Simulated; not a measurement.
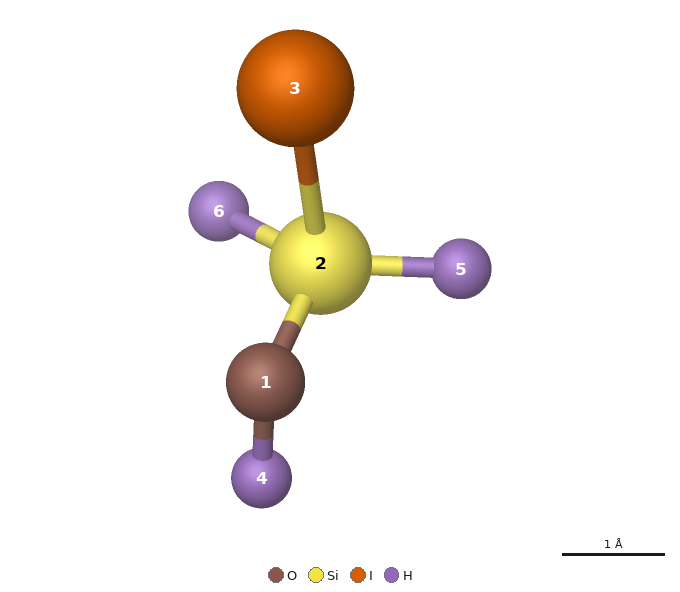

Simulated data, not a measurement (program: the program).

Numbered structure. Geometry: atoms displaced at random (about 0.1 Å) from a stationary point of GFN2-xTB.

Give these bond angles: Si2–O1–H4, O1–Si2–I3, O1–Si2–H5, O1–Si2–H6, I3–Si2–H5, I3–Si2–H6, H5–Si2–H6.

| angle | degrees |
| --- | --- |
| Si2–O1–H4 | 105.4 |
| O1–Si2–I3 | 94.6 |
| O1–Si2–H5 | 112.5 |
| O1–Si2–H6 | 115.4 |
| I3–Si2–H5 | 102.3 |
| I3–Si2–H6 | 101.4 |
| H5–Si2–H6 | 123.9 |

The CCSD(T)/def2-TZVPP run behind this (6 atoms in its input) needed 3.1 min of wall time on 4 threads (processor not recorded). The program was a development build.
